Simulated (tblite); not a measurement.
# C2H6CuN (SMILES C[N](C)[Cu]): GFN2-xTB

Aim: the electronic atomisation energy of C2H6CuN at GFN2-xTB, from 5 runs. 

The results are computed with tblite 0.8.0.

22 further runs of the same task are left out: 22 set aside as unsound or not needed.

## 1. The molecule

The species is C2H6CuN (10 atoms), meant as a singlet with charge 0. As SMILES, `C[N](C)[Cu]`. The shape was relaxed beforehand at GFN2-xTB.

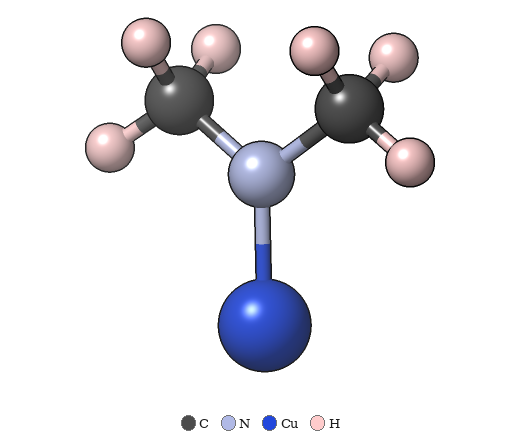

The structure, seen from a chosen angle (carbon dark grey, nitrogen light blue, copper blue, hydrogen pink).

## 2. The harmonic vibrations at GFN2-xTB

File molecule.xyz:

```xyz
10

C     -0.203636     1.041520    -0.544378
N     -0.482307    -0.337439    -0.209085
C      0.572157    -0.849032     0.638251
Cu    -2.035911    -1.208420    -0.582286
H     -0.955582     1.434255    -1.225425
H     -0.183849     1.678147     0.355761
H      0.782120     1.129964    -1.026634
H      0.413430    -1.901871     0.861452
H      0.626340    -0.296322     1.590881
H      1.550338    -0.742103     0.144463
```

File script.py:

```python
import json
import numpy as np
from tblite.interface import Calculator
from tblite.interface import symbols_to_numbers
from ase.data import atomic_masses

symbols = list(map(str, np.loadtxt("molecule.xyz", skiprows=2, usecols=0, dtype=str, ndmin=1)))
numbers = np.array(symbols_to_numbers(symbols))
positions = np.loadtxt("molecule.xyz", skiprows=2, usecols=(1, 2, 3), ndmin=2) / 0.529177210903

xtb = Calculator("GFN2-xTB", numbers, positions, charge=0, uhf=0)
xtb.set("verbosity", 0)
xtb.set("accuracy", 0.01)
sp = xtb.singlepoint()
h = 0.005  # bohr
n = positions.size
H, D = np.zeros((n, n)), np.zeros((n, 3))
for a in range(n):
    g, d = [], []
    for sign in (1, -1):
        x = positions.ravel().copy()
        x[a] += sign * h
        xtb.update(x.reshape(-1, 3))
        y = xtb.singlepoint()
        g.append(y.get('gradient').ravel())
        d.append(y.get('dipole'))
    H[a], D[a] = (g[0] - g[1]) / (2 * h), (d[0] - d[1]) / (2 * h)
mass = np.repeat(atomic_masses[numbers], 3)
H = (H + H.T) / 2 / np.sqrt(np.outer(mass, mass))
# project out translations and rotations
com = positions - atomic_masses[numbers] @ positions / atomic_masses[numbers].sum()
T = [np.tile(v, len(numbers)) for v in np.eye(3)] + [np.cross(com, v).ravel() for v in np.eye(3)]
U, sv, _ = np.linalg.svd((np.array(T) * np.sqrt(mass)).T)
Q = U[:, (sv > 1e-3 * sv.max()).sum():]
w, V = np.linalg.eigh(Q.T @ H @ Q)
freq = np.sign(w) * np.sqrt(np.abs(w)) * 5140.487
inten = (((Q @ V).T / np.sqrt(mass)) @ D) ** 2
inten = inten.sum(axis=1) * 974.88
print(f"E = {sp.get('energy'):.8f} Eh, max gradient {np.abs(sp.get('gradient')).max():.2e} Eh/bohr")
print("mode   frequency/cm^-1   IR/(km/mol)")
for i, (v, s) in enumerate(zip(freq, inten), 1):
    print(f"{i:4d} {v:14.2f} {s:14.3f}")
zpe = freq[freq > 0].sum() / 2 / 219474.63
print(f"imaginary modes: {(freq < -10).sum()}, zero-point energy {zpe:.6f} Eh = {zpe * 27.211386:.4f} eV")
out = {k: np.asarray(sp.get(k)).tolist() for k in ("energy", "gradient", "charges", "dipole", "orbital-energies", "orbital-occupations")}
out.update(symbols=symbols, positions=(positions * 0.529177210903).tolist(), frequencies=freq.tolist(), intensities=inten.tolist(), zpe=zpe)
json.dump(out, open("results.json", "w"))
```

Run with:

```console
$ python script.py
```

The program printed:

```text
E = -14.09389738 Eh, max gradient 2.94e-05 Eh/bohr
mode   frequency/cm^-1   IR/(km/mol)
   1          39.22         12.955
   2         182.32          2.313
   3         194.65         20.103
   4         270.26         24.419
   5         300.33         11.648
   6         494.92         18.644
   7        1009.82         75.941
   8        1061.77          1.924
   9        1096.82          0.681
  10        1122.42          4.963
  11        1164.03         57.139
  12        1245.12         41.105
  13        1414.78          5.981
  14        1428.49          6.269
  15        1483.01          0.346
  16        1488.85          0.110
  17        1507.68          6.245
  18        1512.46          0.171
  19        2797.20        184.630
  20        2798.53          4.666
  21        2846.44         29.533
  22        2858.56        195.934
  23        3006.67         66.215
  24        3010.00         35.850
imaginary modes: 0, zero-point energy 0.078219 Eh = 2.1285 eV
```

Wall time 0.53 s (1 thread of Intel Xeon at 2.70GHz, shared host).

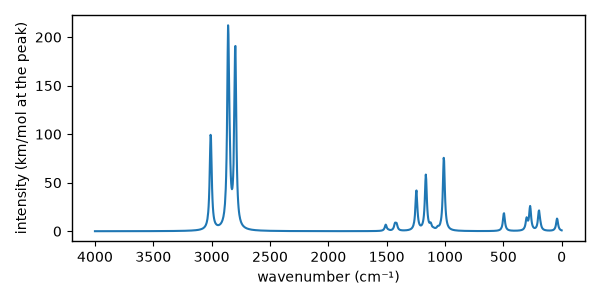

Harmonic infrared spectrum, unscaled, lines broadened by 10 cm⁻¹.

## 3. The C atom: a single-point energy at GFN2-xTB

File job.py:

```python
import json
import numpy as np
from tblite.interface import Calculator

symbols = ["C"]
numbers = np.array([6])
positions = np.array([
    [0.000000, 0.000000, 0.000000],
]) / 0.5291772  # angstrom to bohr

calc = Calculator("GFN2-xTB", numbers, positions, charge=0, uhf=2)
calc.set("accuracy", 0.1)
calc.add("spin-polarization", 1.0)
sp = calc.singlepoint()

print(f"total energy: {sp.get('energy') * 627.5095:.8f} kcal/mol")
eps = np.atleast_2d(sp.get("orbital-energies")) * 27.211386
occ = np.atleast_2d(sp.get("orbital-occupations"))
filled = occ.sum(axis=0) if eps.shape[0] == 1 else occ[0]
homo = np.nonzero(filled > 0.5)[0].max()
print(f"HOMO {eps[0, homo]:.4f} eV")
if homo + 1 < eps.shape[1]:
    print(f"LUMO {eps[0, homo + 1]:.4f} eV, gap {eps[0, homo + 1] - eps[0, homo]:.4f} eV")
mu = sp.get("dipole") * 2.541746
print(f"dipole: {np.linalg.norm(mu):.4f} D, components " + " ".join(f"{c:.4f}" for c in mu))
q = sp.get("charges")
print("Charges:", " ".join(f"{s}{i + 1}={c:+.4f}" for i, (s, c) in enumerate(zip(symbols, q))))
out = {k: np.asarray(sp.get(k)).tolist() for k in ("energy", "gradient", "charges", "dipole", "orbital-energies", "orbital-occupations")}
out.update(symbols=symbols, positions=(positions * 0.529177210903).tolist())
json.dump(out, open("results.json", "w"))
```

Run the same way, it converges to -1.83865 Eh (log not shown).

## 4. The Cu atom: a single-point energy at GFN2-xTB

File script.py:

```python
import json
import numpy as np
from ase import Atom, Atoms
from tblite.ase import TBLite
from ase.units import kcal, mol as mol_
from ase.units import Debye

mol = Atoms([
    Atom("Cu", (0.000000, 0.000000, 0.000000)),
])
start = mol.get_positions()

mol.calc = TBLite(
    method="GFN2-xTB",
    charge=0,
    multiplicity=2,
    accuracy=0.1,
    spin_polarization=1.0,
    verbosity=0,
)
print(f"Potential energy: {mol.get_potential_energy() / (kcal / mol_):.6f} kcal/mol")
print(f"Dipole: {np.linalg.norm(mol.get_dipole_moment()) / Debye:.4f} D")
print("Charges:", np.round(mol.get_charges(), 4))
json.dump(dict(energy=mol.get_potential_energy(), forces=mol.get_forces().tolist(), dipole=mol.get_dipole_moment().tolist(), charges=mol.get_charges().tolist(),
               symbols=mol.get_chemical_symbols(), start=start.tolist(), final=mol.positions.tolist()), open("results.json", "w"))
```

Run the same way, it converges to -3.75633 Eh (log not shown).

## 5. The H atom: the energy at GFN2-xTB

File geom.xyz:

```xyz
1

H      0.000000     0.000000     0.000000
```

File calc.py:

```python
"""GFN2-xTB single point with ASE"""
import json
import numpy as np
from ase.io import read
from tblite.ase import TBLite
from ase.units import Debye

atoms = read("geom.xyz")
start = atoms.get_positions()

atoms.calc = TBLite(
    method="GFN2-xTB",
    multiplicity=2,
    accuracy=0.1,
    spin_polarization=1.0,
    verbosity=0,
)
print(f"Potential energy: {atoms.get_potential_energy():.6f} eV")
print(f"Dipole: {np.linalg.norm(atoms.get_dipole_moment()) / Debye:.4f} D")
print("Charges:", np.round(atoms.get_charges(), 4))
json.dump(dict(energy=atoms.get_potential_energy(), forces=atoms.get_forces().tolist(), dipole=atoms.get_dipole_moment().tolist(), charges=atoms.get_charges().tolist(),
               symbols=atoms.get_chemical_symbols(), start=start.tolist(), final=atoms.positions.tolist()), open("results.json", "w"))
```

Run with:

```console
$ python calc.py
```

The program printed:

```text
Potential energy: -11.681719 eV
Dipole: 0.0000 D
Charges: [0.]
```

Run time: 0.83 s. Hardware: 1 thread of Intel Xeon at 2.70GHz, shared host.

## 6. The N atom: the energy at GFN2-xTB

File calc.py:

```python
"""GFN2-xTB single point"""
import json
import numpy as np
from tblite.interface import Calculator
from tblite.interface import symbols_to_numbers

geometry = """
N      0.000000     0.000000     0.000000
"""
lines = [l.split() for l in geometry.strip().splitlines()]
symbols = [l[0] for l in lines]
numbers = np.array(symbols_to_numbers(symbols))
positions = np.array([l[1:4] for l in lines], float) / 0.529177210903

calculator = Calculator("GFN2-xTB", numbers, positions, charge=0, uhf=3)
calculator.set("verbosity", 0)
calculator.set("accuracy", 0.1)
calculator.add("spin-polarization", 1.0)
result = calculator.singlepoint()

print(f"E(total): {result.get('energy'):.8f} Eh")
eps = np.atleast_2d(result.get("orbital-energies")) * 27.211386
occ = np.atleast_2d(result.get("orbital-occupations"))
filled = occ.sum(axis=0) if eps.shape[0] == 1 else occ[0]
homo = np.nonzero(filled > 0.5)[0].max()
print(f"HOMO {eps[0, homo]:.4f} eV")
if homo + 1 < eps.shape[1]:
    print(f"LUMO {eps[0, homo + 1]:.4f} eV, gap {eps[0, homo + 1] - eps[0, homo]:.4f} eV")
mu = result.get("dipole") * 2.541746
print(f"dipole: {np.linalg.norm(mu):.4f} D, components " + " ".join(f"{c:.4f}" for c in mu))
q = result.get("charges")
print("Charges:", " ".join(f"{s}{i + 1}={c:+.4f}" for i, (s, c) in enumerate(zip(symbols, q))))
out = {k: np.asarray(result.get(k)).tolist() for k in ("energy", "gradient", "charges", "dipole", "orbital-energies", "orbital-occupations")}
out.update(symbols=symbols, positions=(positions * 0.529177210903).tolist())
json.dump(out, open("results.json", "w"))
```

Run the same way, it converges to -2.72035 Eh (log not shown).

## 7. Summary of results

Level: GFN2-xTB.

| quantity | value |
| --- | --- |
| molecule: total energy | -14.09390 Eh |
| molecule: dipole moment | 3.82 D |
| molecule: HOMO energy | -7.93 eV |
| molecule: LUMO energy | -4.98 eV |
| molecule: HOMO–LUMO gap | 2.95 eV |
| molecule: largest force on an atom | 0.002 eV/Å |
| molecule: lowest harmonic wavenumber | 39 cm⁻¹ |
| molecule: highest harmonic wavenumber | 3010 cm⁻¹ |
| molecule: zero-point energy | 205.4 kJ/mol |
| C atom: total energy | -1.83865 Eh |
| C atom: dipole moment | 0.00 D |
| C atom: HOMO energy (as the program lists it) | -14.11 eV |
| C atom: largest force on an atom | 0.000 eV/Å |
| Cu atom: total energy | -3.75633 Eh |
| Cu atom: dipole moment | 0.00 D |
| Cu atom: largest force on an atom | 0.000 eV/Å |
| H atom: total energy | -0.42930 Eh |
| H atom: dipole moment | 0.00 D |
| H atom: largest force on an atom | 0.000 eV/Å |
| N atom: total energy | -2.72035 Eh |
| N atom: dipole moment | 0.00 D |
| N atom: HOMO energy (as the program lists it) | -14.75 eV |
| N atom: largest force on an atom | 0.000 eV/Å |
| electronic atomisation energy | 37.120 eV |

**Reading.** Taking the molecule apart into free atoms costs 37.12 eV (3582 kJ/mol), before zero-point energy and without spin-orbit coupling. Tight-binding and semi-empirical models aren't fitted to free atoms, so this value can be far from the true one. All 24 modes (molecule) are real, so the shape is a minimum at this level. Mulliken charges (molecule) run from -0.32 on N2 to +0.28 on Cu4.
